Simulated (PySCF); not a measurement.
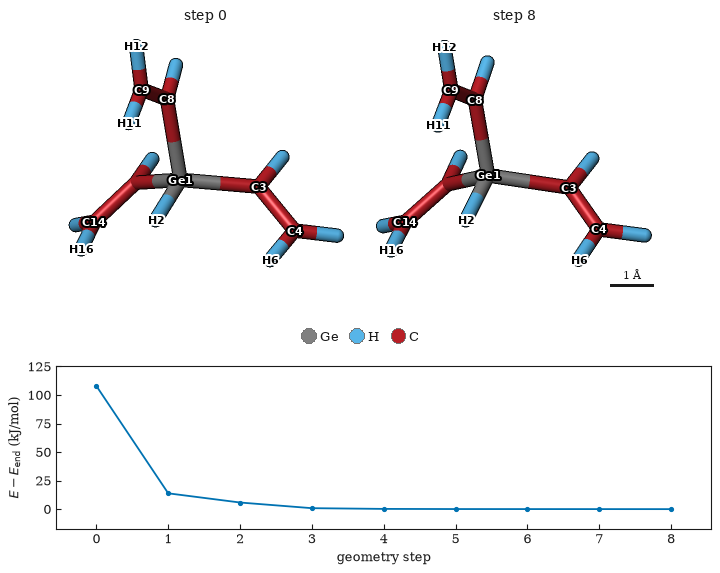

First and last geometry of a relaxation of C6H10Ge, with the history of the run. Style: stick. Shown from a free direction.

The start comes from GFN2-xTB. Its atoms were then displaced at random by about 0.03 Å.

Theory: PySCF, PBE0-D3(BJ)/def2-SVP geometry optimisation, gas phase. 

What do the curves and the structures tell?

It converged. A C atom moves most after the best rigid fit: 0.12 Å. By element the largest moves are C 0.12 Å, Ge 0.11 Å, H 0.09 Å. Near-neighbour distances that change, for instance: C–C 1.459 → 1.336 Å, C–Ge 2.058 → 1.944 Å, C–Ge 1.855 → 1.944 Å, C–H 1.013 → 1.096 Å. Bond angles that change, for instance: C–C–H 112.3° → 122.0°, H–C–H 122.5° → 116.0°, H–Ge–C 115.2° → 109.0°. The energy falls by 107.9 kJ/mol in 8 geometry steps. The run took 5.4 min on 1 thread of Intel(R) Xeon(R) Processor @ 2.50GHz, on a shared host.
